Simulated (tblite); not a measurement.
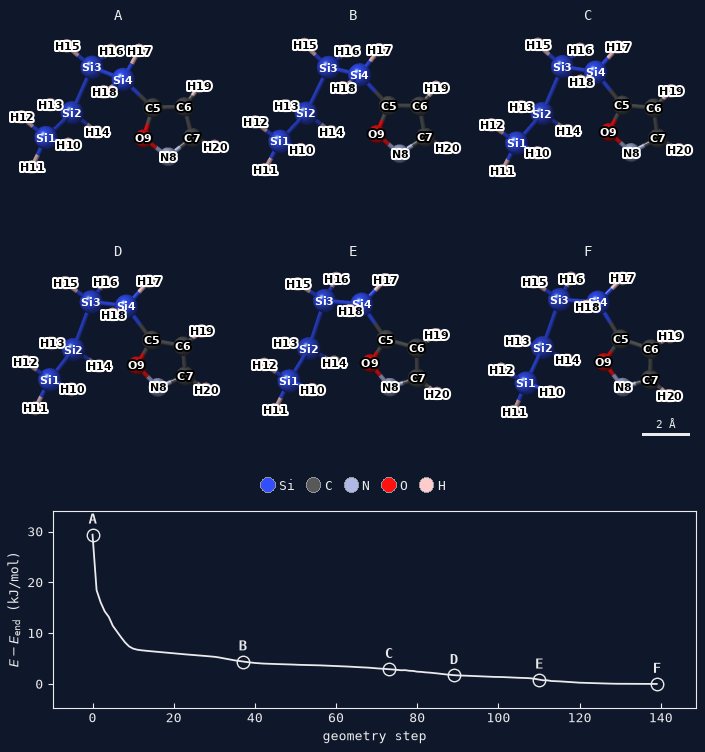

Frames of a relaxation of C₃H₁₁NOSi₄, marked on the history of the run. A ball-and-stick model, seen face on.

Method: GFN2-xTB geometry optimisation, gas phase (tblite). 

**What happens along the run?**

The atom that moves furthest after the best rigid fit is H18 (1.09 Å). By element the largest moves are H 1.09 Å, O 0.82 Å, N 0.78 Å, Si 0.63 Å, C 0.61 Å. Near-neighbour distances that change, for instance: Si4–C5 1.839 → 1.885 Å, Si2–Si3 2.293 → 2.334 Å, C5–O9 1.381 → 1.346 Å, Si1–H10 1.491 → 1.461 Å. Among the angles between lasting bonds that change: Si3–Si4–H17 109.4° → 121.1°, Si1–Si2–Si3 107.7° → 115.4°, C5–Si4–H18 111.3° → 104.6°. Groups turn about Si4–C5 by about 45°, Si3–Si4 by about 25°. The energy falls by 29.4 kJ/mol in 139 geometry steps. From step 0 to 37: H atoms move most (0.26 Å), energy −25.0 kJ/mol. From step 37 to 73: H atoms move most (0.31 Å), energy −1.50 kJ/mol. From step 73 to 89: H19 moves most (0.27 Å), energy −1.18 kJ/mol. From step 89 to 110: H20 moves most (0.31 Å), energy −0.88 kJ/mol. From step 110 to 139: H12 moves most (0.23 Å), energy −0.85 kJ/mol.

| step | E − E(0), kJ/mol |
| --- | --- |
| 0 | 0.00 |
| 1 | -10.92 |
| 2 | -13.32 |
| 3 | -15.10 |
| 4 | -16.17 |
| 5 | -17.95 |
| 6 | -19.05 |
| 7 | -20.16 |
| 8 | -21.19 |
| 9 | -21.99 |
| 10 | -22.43 |
| 17 | -23.15 |
| 24 | -23.63 |
| 30 | -24.04 |
| 37 | -24.97 |
| 44 | -25.43 |
| 51 | -25.62 |
| 58 | -25.78 |
| 64 | -26.01 |
| 71 | -26.36 |
| 78 | -26.78 |
| 85 | -27.31 |
| 91 | -27.73 |
| 98 | -27.98 |
| 105 | -28.17 |
| 112 | -28.67 |
| 119 | -29.09 |
| 125 | -29.25 |
| 132 | -29.36 |
| 139 | -29.38 |

The GFN2-xTB geometry optimisation behind this (20 atoms in its input) needed 1.5 s on one thread of Arm Neoverse V2, with a peak memory of 0.18 GiB. The host was shared with other jobs, which can slow a run.
